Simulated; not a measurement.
Input file:

```
crystal:
  lattice:
    - [3.4260196536, 0.0, 0.0]
    - [0.0, 3.4260196536, 0.0]
    - [0.0, 0.0, 9.6902469181]
  atoms:
    - { symbol: "N", position: [0.5, 0.0, 0.125] }
    - { symbol: Ga, position: [0.5, 0.5, 0.0] }
    - { symbol: "N", position: [0.0, 0.5, 0.875] }
    - { symbol: Ga, position: [0.0, 0.0, 0.75] }
    - { symbol: As, position: [0.5, 0.0, 0.625] }
    - { symbol: Ga, position: [0.5, 0.5, 0.5] }
    - { symbol: As, position: [0.0, 0.5, 0.375] }
    - { symbol: Ga, position: [0.0, 0.0, 0.25] }
kpoints:
  mp_grid: { grid: [6, 6, 4] }
hamiltonian:
  xc: pbe
scf:
  occupations: { method: fermi_dirac, width: 0.02 }
relax:
  f_tol: 0.005
  cell: {}
output:
  write_density: true
  write_potential: true
  elf: true
  volumetric_format: npy
```

Run with:

```sh
dft run input.yaml --threads 4 --pin off --max-ram 6451MiB --backend cpu --events-out ev --progress --plain --runs-dir out
```

Below, planes, directions and counts refer to the conventional cell (a = 3.67 Å, b = 3.67 Å, c = 10.05 Å, α = 90.00°, β = 90.00°, γ = 90.00°).

The fields are those of the run's last geometry, not of the input's.

Space group P-4m2; started from the ordered alloy on zincblende lattice prototype, which need not be the ambient phase.

These are results of an electronic-structure code, DFT, PBE, plane waves, PAW, not measurements.

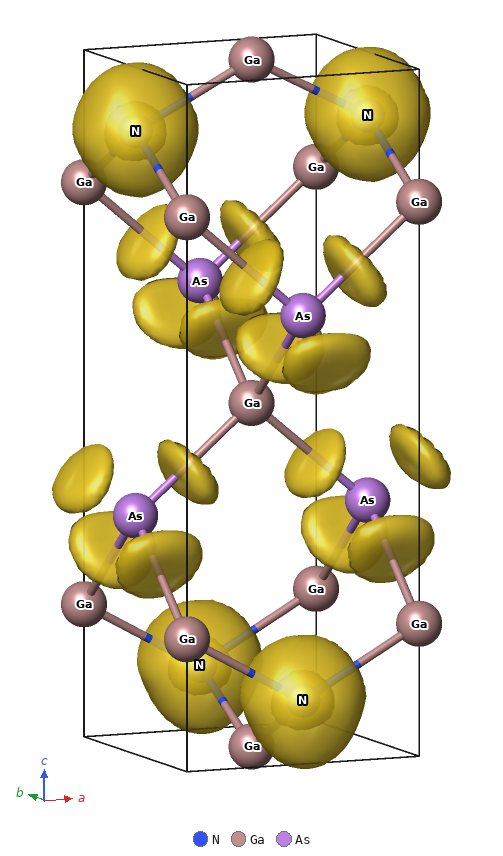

Ga₂AsN. Isosurface of the ELF at 0.7 (yellow), seen slightly off an axis. Only the valence region is drawn (cores and ρ < 0.01 e/Å³ removed). Sticks mark near contacts.

Q: Describe the localisation domains.

A: At this value the surface marks out eight regions between bonded As–Ga atoms (shared pairs) and two regions wrapped around N (the valence shell of each), counted in one cell of 8 atoms. Regions shared between cells count once.

Values along some short contacts:
Ga–N (2.06 Å): the ELF peaks at about 0.85 in the valence shell of N, 0.7 Å from its nucleus, and is about 0.45 at the midpoint. Ga–As (2.39 Å): the ELF peaks at about 0.75 between the atoms, as expected for localised, covalent bonding.

Timing: the PBE relaxation behind this (8 atoms in its input) needed 73 s on 4 threads of Arm Neoverse V1, with a peak memory of 0.57 GiB. The host was shared, so the time is rough. The program was a development build.
